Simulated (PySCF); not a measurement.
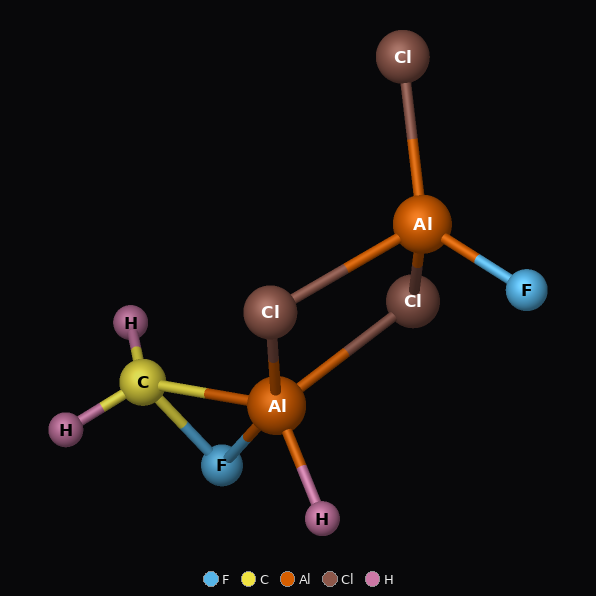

Computed geometry: GFN2-xTB optimisation. No frequency run is at hand to confirm it as a minimum. Method: ωB97X-D/def2-SVPD, gas phase (PySCF 2.14.0). Excitations: vertical, linear response.

Predict the main results.

The species is CH₃Al₂Cl₃F₂.
- dipole moment: 3.08 D
- HOMO energy (Kohn–Sham orbital): −10.32 eV
- LUMO energy (Kohn–Sham orbital): 1.09 eV
- HOMO–LUMO gap: 11.41 eV
- mean static polarisability: 92.5 bohr³
- lowest vertical singlet excitation: 7.02 eV
- its oscillator strength: 0.044
- brightest of the 8 lowest singlets: 8.38 eV
- its oscillator strength: 0.10

The geometry is semi-empirical. Around Al such bond lengths and angles can be off by a tenth of an ångström or more and by several degrees, and values that hang on the shape move with them.

Timing: the TDDFT wB97X-D/def2-SVPD run behind this (11 atoms in its input) needed 1.7 min on one thread of Arm Neoverse N1, with a peak memory of 0.94 GiB. The host was shared with other jobs, which can slow a run.
